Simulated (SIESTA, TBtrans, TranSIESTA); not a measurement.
# Green-function transport: 4 layers of MgO(001) between W(100) leads (partly relaxed at zero bias, lead layers held)

A study of how the conductance of 4 layers of MgO(001) between W(100) leads (partly relaxed at zero bias, lead layers held) changes with the level of theory. The current runs along the third cell vector; the first and last atoms are layers of the leads.

Program: SIESTA 5.4.2, TranSIESTA 5.4.2 and TBtrans 5.4.2. Level of theory: PBE, numerical atomic orbitals (DZP), PseudoDojo norm-conserving files converted to PSML; periodic bulk run, in the first sound run; inputs show where later runs differ. Results are calculated unless marked as measured.

### Step 1. The structure

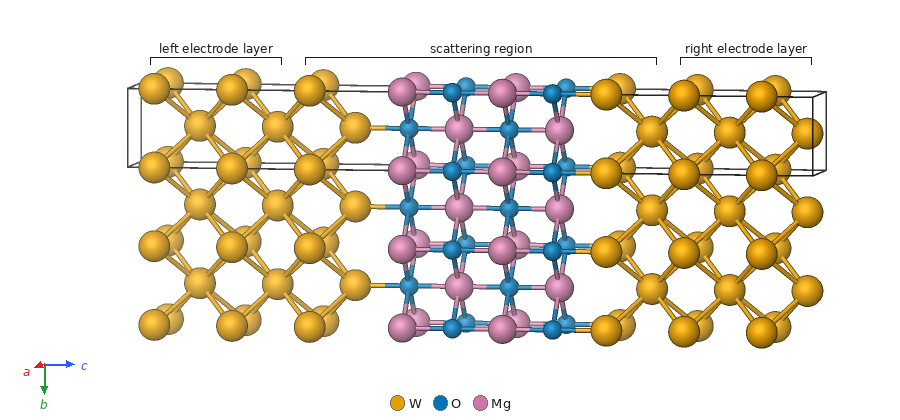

The cell as given, from the side, with the c axis across the page (tungsten orange, oxygen blue, magnesium pink). 1×3×1 cells are drawn. Some periodic images of atoms are drawn too.

The cell holds 20 atoms: 12 W, 4 O and 4 Mg. Its edges and angles: a = 3.180 Å, b = 3.180 Å, c = 28.040 Å, α = 90.0°, β = 90.0°, γ = 90.0°. Regions: left electrode layer, 4 atoms (4 W); scattering region, 12 atoms (4 W, 4 O and 4 Mg); right electrode layer, 4 atoms (4 W). The structure's axis is c.

### Step 2. Relaxation with the leads held

Contact distances set the coupling to the leads, so they are relaxed before any transport step; the lead layers are held so that they stay copies of the electrode cell.

Contents of RELAX.fdf:

```
SystemLabel RELAX
NumberOfAtoms 20
NumberOfSpecies 3
%block ChemicalSpeciesLabel
  1 74 W
  2 8 O
  3 12 Mg
%endblock ChemicalSpeciesLabel
LatticeConstant 1.0 Ang
%block LatticeVectors
  3.180000 0.000000 0.000000
  0.000000 3.180000 0.000000
  0.000000 0.000000 28.040000
%endblock LatticeVectors
AtomicCoordinatesFormat Ang
%block AtomicCoordinatesAndAtomicSpecies
  0.000000 0.000000 0.795000 1
  1.590000 1.590000 2.385000 1
  0.000000 0.000000 3.975000 1
  1.590000 1.590000 5.565000 1
  0.000000 0.000000 7.155000 1
  1.590000 1.590000 8.745000 1
  1.590000 1.590000 10.945000 2
  0.000000 0.000000 10.945000 3
  0.000000 0.000000 12.995000 2
  1.590000 1.590000 12.995000 3
  1.590000 1.590000 15.045000 2
  0.000000 0.000000 15.045000 3
  0.000000 0.000000 17.095000 2
  1.590000 1.590000 17.095000 3
  0.000000 0.000000 19.295000 1
  1.590000 1.590000 20.885000 1
  0.000000 0.000000 22.475000 1
  1.590000 1.590000 24.065000 1
  0.000000 0.000000 25.655000 1
  1.590000 1.590000 27.245000 1
%endblock AtomicCoordinatesAndAtomicSpecies
XC.Functional GGA
XC.Authors PBE
PAO.BasisSize DZP
PAO.EnergyShift 0.01 Ry
PAO.SplitNorm 0.15
Mesh.Cutoff 250 Ry
ElectronicTemperature 800 K
Spin non-polarized
MaxSCFIterations 70
SCF.MustConverge true
SCF.DM.Tolerance 0.001
SCF.H.Tolerance 0.01 eV
SCF.Mixer.Method Pulay
SCF.Mixer.Weight 0.05
SCF.Mixer.History 10
WriteMullikenPop 1
%block kgrid.MonkhorstPack
  6 0 0 0.0
  0 6 0 0.0
  0 0 2 0.0
%endblock kgrid.MonkhorstPack
Diag.ParallelOverK true
MD.TypeOfRun Broyden
MD.Steps 16
MD.MaxForceTol 0.08 eV/Ang
MD.MaxDispl 0.15 Ang
Geometry.Must.Converge false
WriteForces true
WriteMDXmol true
%block Geometry.Constraints
  atom [1 -- 4]
  atom [17 -- 20]
%endblock Geometry.Constraints
```

The run is started by

```console
$ OMP_NUM_THREADS=1 mpirun -n 4 siesta RELAX.fdf > relax.out
```

What it wrote:

```text
[set-up: chosen lines alone; mixer, timer, moment and ruler lines and repeats of a warning are left out throughout]
                           *  WELCOME TO SIESTA  *
reinit: Reading from file RELAX.fdf
reinit: System Label: RELAX
Semicore shell(s) with  8 electrons included in the valence for W
Semicore shell(s) with  8 electrons included in the valence for Mg
%block PAO.Basis                 # Define Basis set
# WARNING: This information might be incomplete!
W                     5                    # Species label, number of l-shells
 n=5   0   1                         # n, l, Nzeta
   2.777
   1.000
 n=6   0   2                         # n, l, Nzeta
   6.681      4.937
   1.000      1.000
 n=5   1   1                         # n, l, Nzeta
   3.293
   1.000
 n=6   1   1                         # n, l, Nzeta
   6.681
   1.000
 n=5   2   2                         # n, l, Nzeta
   5.647      3.913
   1.000      1.000
O                     2                    # Species label, number of l-shells
 n=2   0   2                         # n, l, Nzeta
   3.532      2.299
[... further lines left out ...]
   scf:   66  2112282.667237   426273.071141   426273.062529******************************
   scf:   67   426324.576517   426295.642053   426295.633607 17.450144********************
   scf:   68   440180.165700   423798.708290   423798.681609698.081697********************
   scf:   69   428574.328726   425433.979849   425433.959616163.459183********************
   scf:   70   429382.647428   425806.515634   425806.515625335.831488********************
SCF_NOT_CONV: SCF did not converge in maximum number of steps (required).
[...]
Stopping Program from Node:    0
```

It took 12 min on 4 MPI ranks of Arm Neoverse V1, shared host; peak memory 1 GiB.

No converged result was reached; the numbers in the log don't describe the system.

One of the self-consistent cycles on the way hit its cap; the geometry one move past that of the least force is carried on.

### Step 3. One principal layer of the lead

This step: PBE, numerical atomic orbitals (DZP), PseudoDojo norm-conserving files converted to PSML; periodic bulk run (SIESTA 5.4.2).

System of this step: principal layer of the lead. It takes space group Im-3m (No. 229, cubic). The conventional cell has a = 3.180 Å, b = 3.180 Å, c = 3.180 Å, α = 90.00°, β = 90.00°, γ = 90.00°. Nearest to W lie 8 W at 2.75 Å.

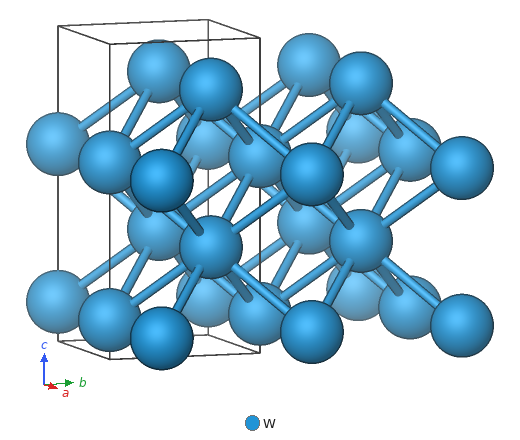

The cell of this step (tungsten blue). 2×2×1 cells are drawn. Some periodic images of atoms are drawn too.

The half-infinite leads enter through self-energies, which come from the Hamiltonian of one bulk principal layer. This run also gives the lead's Fermi level, to which the junction is matched.

Contents of ELEC.fdf:

```
SystemLabel ELEC
NumberOfAtoms 4
NumberOfSpecies 3
%block ChemicalSpeciesLabel
  1 74 W
  2 8 O
  3 12 Mg
%endblock ChemicalSpeciesLabel
LatticeConstant 1.0 Ang
%block LatticeVectors
  3.180000 0.000000 0.000000
  0.000000 3.180000 0.000000
  0.000000 0.000000 6.360000
%endblock LatticeVectors
AtomicCoordinatesFormat Ang
%block AtomicCoordinatesAndAtomicSpecies
  0.000000 0.000000 0.795000 1
  1.590000 1.590000 2.385000 1
  0.000000 0.000000 3.975000 1
  1.590000 1.590000 5.565000 1
%endblock AtomicCoordinatesAndAtomicSpecies
XC.Functional GGA
XC.Authors PBE
PAO.BasisSize DZP
PAO.EnergyShift 0.01 Ry
PAO.SplitNorm 0.15
Mesh.Cutoff 300 Ry
ElectronicTemperature 300 K
Spin non-polarized
MaxSCFIterations 200
SCF.MustConverge true
SCF.DM.Tolerance 0.0001
SCF.H.Tolerance 0.001 eV
SCF.Mixer.Method Pulay
SCF.Mixer.Weight 0.05
SCF.Mixer.History 10
WriteMullikenPop 1
%block kgrid.MonkhorstPack
  8 0 0 0.0
  0 8 0 0.0
  0 0 16 0.0
%endblock kgrid.MonkhorstPack
Diag.ParallelOverK true
TS.HS.Save true
TS.DE.Save true
```

The run is started by

```console
$ OMP_NUM_THREADS=1 mpirun -n 4 siesta ELEC.fdf > dzp.lead.out
```

What it wrote:

```text
[set-up: chosen lines alone; mixer, timer, moment and ruler lines and repeats of a warning are left out throughout]
                           *  WELCOME TO SIESTA  *
reinit: Reading from file ELEC.fdf
reinit: System Label: ELEC
Semicore shell(s) with  8 electrons included in the valence for W
Semicore shell(s) with  8 electrons included in the valence for Mg
%block PAO.Basis                 # Define Basis set
# WARNING: This information might be incomplete!
W                     5                    # Species label, number of l-shells
 n=5   0   1                         # n, l, Nzeta
   2.777
   1.000
 n=6   0   2                         # n, l, Nzeta
   6.681      4.937
   1.000      1.000
 n=5   1   1                         # n, l, Nzeta
   3.293
   1.000
 n=6   1   1                         # n, l, Nzeta
   6.681
   1.000
 n=5   2   2                         # n, l, Nzeta
   5.647      3.913
   1.000      1.000
O                     2                    # Species label, number of l-shells
 n=2   0   2                         # n, l, Nzeta
   3.532      2.299
   1.000      1.000
 n=2   1   2 P   1                   # n, l, Nzeta, Polarization, NzetaPol
   4.300      2.782
   1.000      1.000
Mg                    4                    # Species label, number of l-shells
 n=2   0   1                         # n, l, Nzeta
   2.332
   1.000
 n=3   0   2                         # n, l, Nzeta
   7.124      5.248
   1.000      1.000
 n=2   1   1                         # n, l, Nzeta
   2.593
   1.000
 n=3   1   1                         # n, l, Nzeta
   7.124
   1.000
%endblock PAO.Basis
siesta: System type = bulk
initatomlists: Number of atoms, orbitals, and projectors:      4    76   128
redata: Spin configuration                          = none
redata: Mesh Cutoff                                 =   300.0000 Ry
redata: Max. number of SCF Iter                     =      200
Total number of electrons:    56.000000
siesta: k-grid: Number of k-points = 552
Attempting to read DM from file... Failed...
InitMesh: MESH = 36 x 36 x 72 = 93312
InitMesh: Mesh cutoff (required, used) =   300.000   354.203 Ry
[...]
iscf     Eharris(eV)        E_KS(eV)     FreeEng(eV)     dDmax    Ef(eV) dHmax(eV)
   scf:    1    -8237.980318    -8250.429054    -8250.434503  1.042018 -1.916821  5.310573
   scf:    2    -8251.131238    -8250.782731    -8250.788325  0.024526 -1.990809  4.900711
   scf:    3    -8254.076432    -8252.821178    -8252.827722  0.252686 -2.903565  0.051881
   scf:    4    -8252.821133    -8252.821765    -8252.828299  0.008638 -2.871505  0.130220
   scf:    5    -8252.823413    -8252.822672    -8252.829188  0.009992 -2.898932  0.016207
   scf:    6    -8252.822678    -8252.822675    -8252.829191  0.000231 -2.899549  0.014236
   scf:    7    -8252.822702    -8252.822692    -8252.829206  0.000664 -2.903744  0.000433
mix: Pulay -- inversion failed, > SVD [rank/size] 3 / 6
   scf:    8    -8252.822692    -8252.822692    -8252.829206  0.000024 -2.903667  0.000176
SCF Convergence by DM+H criterion
max |DM_out - DM_in|         :     0.0000240705
max |H_out - H_in|      (eV) :     0.0001758609
SCF cycle converged after 8 iterations
[...]
siesta: E_KS(eV) =            -8252.8227
[...]
Max    0.000000    constrained
[...]
siesta: Final energy (eV):
siesta:  Band Struct. =   -1764.155990
siesta:       Kinetic =    2203.807089
siesta:       Hartree =     878.227386
siesta:         Edftu =       0.000000
siesta:       Eso     =       0.000000
siesta:    Ext. field =       0.000000
siesta:         Exch. =   -1679.857785
siesta:         Corr. =    -122.058382
siesta:     Bulk bias =       0.000000
siesta:   Exch.-corr. =   -1801.916167
siesta:  Ion-electron =   -4484.755586
siesta:       Ion-ion =   -5048.185414
siesta:       Ekinion =       0.000000
siesta: D3 dispersion =       0.000000
siesta:         Total =   -8252.822692
siesta:         Fermi =      -2.903667
[...]
WARNING: BASIS_ENTHALPY and BASIS_HARRIS_ENTHALPY files are deprecated. They will be removed in future releases.
[...]
Mulliken Atomic Populations:
Atom #   charge [q] valence [e]  Species
     1    -0.000000   14.000000  W
     2    -0.000000   14.000000  W
     3     0.000000   14.000000  W
     4     0.000000   14.000000  W
--------------------
 Total     0.000000
[...]
Job completed
Job completed
```

The job ended after 14 s (4 MPI ranks; peak memory 0.75 GiB).

This step gave:

| Property | Result |
| --- | --- |
| free energy | -8252.8292 eV |
| Fermi energy | -2.904 eV |
| orbitals | 76 |
| largest coupling past the next principal layer | 0 eV |

SIESTA lists orbital radii in bohr. The longest on the lead's atoms, 6.68 bohr, is 3.54 Å, so two such orbitals overlap up to 7.07 Å; the nearest atoms of layers two apart are 8.26 Å apart. The projectors of the pseudopotentials let the Hamiltonian reach a little farther than the overlap.

The open system couples each principal layer to its neighbours alone. The stored Hamiltonian has no element past the next layer.

### Step 4. Self-consistent junction, 0 V

This step: PBE, numerical atomic orbitals (DZP), PseudoDojo norm-conserving files converted to PSML; open system by non-equilibrium Green functions (TranSIESTA 5.4.2).

System of this step: 4 layers of MgO(001) between W(100) leads as built, then partly relaxed. The cell holds 20 atoms: 12 W, 4 O and 4 Mg. Cell: a = 3.180 Å, b = 3.180 Å, c = 28.040 Å, α = 90.0°, β = 90.0°, γ = 90.0°. Regions: left electrode layer, 4 atoms (4 W); scattering region, 12 atoms (4 W, 4 O and 4 Mg); right electrode layer, 4 atoms (4 W). The structure's axis is c.

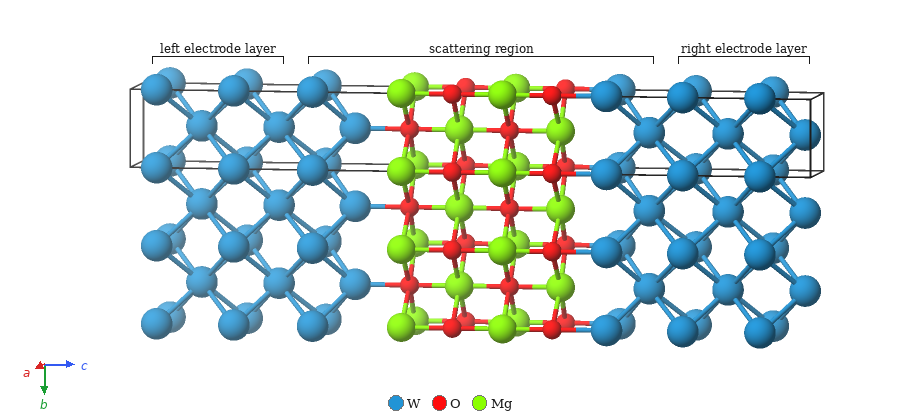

The cell of this step (tungsten blue, oxygen red, magnesium green). 1×3×1 cells are drawn. Some periodic images of atoms are drawn too.

Now the junction itself. A periodic cycle gives a start, then the density is found from Green functions with open boundaries, summed on a complex contour that starts below the deepest valence shell.

Contents of DEV.fdf:

```
SystemLabel DEV
NumberOfAtoms 20
NumberOfSpecies 3
%block ChemicalSpeciesLabel
  1 74 W
  2 8 O
  3 12 Mg
%endblock ChemicalSpeciesLabel
LatticeConstant 1.0 Ang
%block LatticeVectors
  3.180000 0.000000 0.000000
  0.000000 3.180000 0.000000
  0.000000 0.000000 28.040000
%endblock LatticeVectors
AtomicCoordinatesFormat Ang
%block AtomicCoordinatesAndAtomicSpecies
  0.000000 0.000000 0.795000 1
  1.590000 1.590000 2.385000 1
  0.000000 0.000000 3.975000 1
  1.590000 1.590000 5.565000 1
  0.000000 0.000000 7.219739 1
  1.590000 1.590000 8.706772 1
  1.590000 1.590000 10.944845 2
  0.000000 0.000000 10.878028 3
  0.000000 0.000000 12.980797 2
  1.590000 1.590000 12.993755 3
  1.590000 1.590000 15.059138 2
  0.000000 0.000000 15.046403 3
  0.000000 0.000000 17.095143 2
  1.590000 1.590000 17.161970 3
  0.000000 0.000000 19.333109 1
  1.590000 1.590000 20.820336 1
  0.000000 0.000000 22.475000 1
  1.590000 1.590000 24.065000 1
  0.000000 0.000000 25.655000 1
  1.590000 1.590000 27.245000 1
%endblock AtomicCoordinatesAndAtomicSpecies
XC.Functional GGA
XC.Authors PBE
PAO.BasisSize DZP
PAO.EnergyShift 0.01 Ry
PAO.SplitNorm 0.15
Mesh.Cutoff 300 Ry
ElectronicTemperature 300 K
Spin non-polarized
MaxSCFIterations 200
SCF.MustConverge true
SCF.DM.Tolerance 0.002
SCF.H.Tolerance 0.03 eV
TS.SCF.DM.Tolerance 0.0001
TS.SCF.H.Tolerance 2.205e-04 Ry
SCF.Mixer.Method Pulay
SCF.Mixer.Weight 0.05
SCF.Mixer.History 10
WriteMullikenPop 1
%block kgrid.MonkhorstPack
  8 0 0 0.0
  0 8 0 0.0
  0 0 2 0.0
%endblock kgrid.MonkhorstPack
%block TS.Elecs
  Left
  Right
%endblock TS.Elecs
%block TS.Elec.Left
  HS ELEC.TSHS
  DM-init bulk
  chemical-potential Left
  semi-inf-direction -A3
  electrode-position 1
  bulk true
  Eta 0.0001 eV
  Out-of-core true
  tbt.Out-of-core false
%endblock TS.Elec.Left
%block TS.Elec.Right
  HS ELEC.TSHS
  DM-init bulk
  chemical-potential Right
  semi-inf-direction +A3
  electrode-position end -1
  bulk true
  Eta 0.0001 eV
  Out-of-core true
  tbt.Out-of-core false
%endblock TS.Elec.Right
%block TS.ChemPots
  Left
  Right
%endblock TS.ChemPots
%block TS.ChemPot.Left
  mu V/2
  contour.eq
    begin
      C-Left
      T-Left
    end
%endblock TS.ChemPot.Left
%block TS.Contour.C-Left
  part circle
  from -100.0 eV + V/2 to -10 kT + V/2
  points 40
  method g-legendre
%endblock TS.Contour.C-Left
%block TS.Contour.T-Left
  part tail
  from prev to inf
  points 10
  method g-fermi
%endblock TS.Contour.T-Left
%block TS.ChemPot.Right
  mu -V/2
  contour.eq
    begin
      C-Right
      T-Right
    end
%endblock TS.ChemPot.Right
%block TS.Contour.C-Right
  part circle
  from -100.0 eV - V/2 to -10 kT - V/2
  points 40
  method g-legendre
%endblock TS.Contour.C-Right
%block TS.Contour.T-Right
  part tail
  from prev to inf
  points 10
  method g-fermi
%endblock TS.Contour.T-Right
TS.Elecs.Neglect.Principal true
TS.Contours.Eq.Pole 2.5 eV
%block TS.Contours.nEq
  neq
%endblock TS.Contours.nEq
%block TS.Contour.nEq.neq
  part line
  from -|V|/2 - 5 kT to |V|/2 + 5 kT
  delta 0.02 eV
  method mid-rule
%endblock TS.Contour.nEq.neq
Diag.ParallelOverK true
SaveElectrostaticPotential true
DM.UseSaveDM true
SolutionMethod transiesta
TS.Voltage 0 eV
TS.SCF.dQ.Converge false
TS.Contours.nEq.Eta 0.005 eV
```

The run is started by

```console
$ OMP_NUM_THREADS=1 mpirun -n 4 siesta DEV.fdf > dzp.scf0.out
```

What it wrote:

```text
[set-up: chosen lines alone; mixer, timer, moment and ruler lines and repeats of a warning are left out throughout]
                           *  WELCOME TO SIESTA  *
reinit: Reading from file DEV.fdf
reinit: System Label: DEV
Semicore shell(s) with  8 electrons included in the valence for W
Semicore shell(s) with  8 electrons included in the valence for Mg
# WARNING: This information might be incomplete!
siesta: System type = bulk
initatomlists: Number of atoms, orbitals, and projectors:     20   316   468
redata: Spin configuration                          = none
redata: Mesh Cutoff                                 =   300.0000 Ry
redata: Max. number of SCF Iter                     =      200
Total number of electrons:   232.000000
siesta: k-grid: Number of k-points = 77
Electrode: Left has very few k-points in the semi-infinite direction, at least 20 is recommended.
ts: Voltage                                         =    0.0000 Volts
ts: Electronic temperature                          =  300.000000 K
ts: Solution method                                 =    BTD
ts:           >> Electrodes <<
ts: >> Left
ts:   Semi-infinite direction for electrode         = negative wrt. E3
ts:   Chemical shift                                =    0.000000 eV
ts:   Electronic temperature                        =  300.000000 K
ts:   Bulk H, S in electrode region                 =    T
ts: >> Right
ts:   Semi-infinite direction for electrode         = positive wrt. E3
ts:   Chemical shift                                =    0.000000 eV
ts:   Electronic temperature                        =  300.000000 K
ts:   Bulk H, S in electrode region                 =    T
ts:            >> Residual contour <<
ts:    Number of poles                              =   16
ts:          >> Equilibrium contour <<
 Left principal cell is perfect!
 Right principal cell is perfect!
Attempting to read DM, EDM from TSDE file... Failed...
Attempting to read DM from file... Failed...
transiesta: Initialization run using siesta
InitMesh: MESH = 36 x 36 x 300 = 388800
InitMesh: Mesh cutoff (required, used) =   300.000   316.365 Ry
[...]
iscf     Eharris(eV)        E_KS(eV)     FreeEng(eV)     dDmax    Ef(eV) dHmax(eV)
   scf:    1   -32911.789503   -32996.946042   -32996.968603  1.151029 -2.328859 61.685484
   scf:    2   -32372.246084   -32830.832933   -32830.860714  0.549759 -1.095429168.464266
   scf:    3   -32997.724971   -33016.062841   -33016.079249  0.444329 -2.273900 18.945523
   scf:    4   -33022.614505   -33019.543914   -33019.558109  0.050277 -2.326572 14.897791
   scf:    5   -33026.040119   -33023.441430   -33023.452653  0.066880 -2.349944  7.138743
[... further lines left out ...]
ts-scf:  198   -39911.764538   -39961.947361   -39961.947361  2.082030 -3.077365 69.639852
ts-q:   125.735    53.910     1.255    53.910     1.672  0.657E+01
ts-scf:  199   -39807.928116   -39920.334015   -39920.334015  3.007576 -3.077365124.304192
ts-q:   124.784    53.910     1.398    53.910     1.358  0.545E+01
ts-scf:  200   -40082.281738   -40004.896828   -40004.896828  2.037000 -3.077365 90.217620
SCF_NOT_CONV: SCF did not converge in maximum number of steps (required).
[...]
Stopping Program from Node:    0
```

Wall time 24 min (4 MPI ranks); peak memory 1.1 GiB.

The run stopped without converging, so none of its numbers is a property of the system.

The cycle did not converge within its cap.

(Part 1 of 3 ends here.)

[Logs are printed without paths, hosts, clocks, repeated set-up lines and the standing remarks that a program may print on its own settings, such as how far it seeks lower states.]

[Hosts, paths, dates, database ids (printed as entryN), source tags and the programs' standing remarks are cut or masked in the printed files.]

[The hand estimate by Mott's formula is printed only where it lies within 25 % of the full integral.]
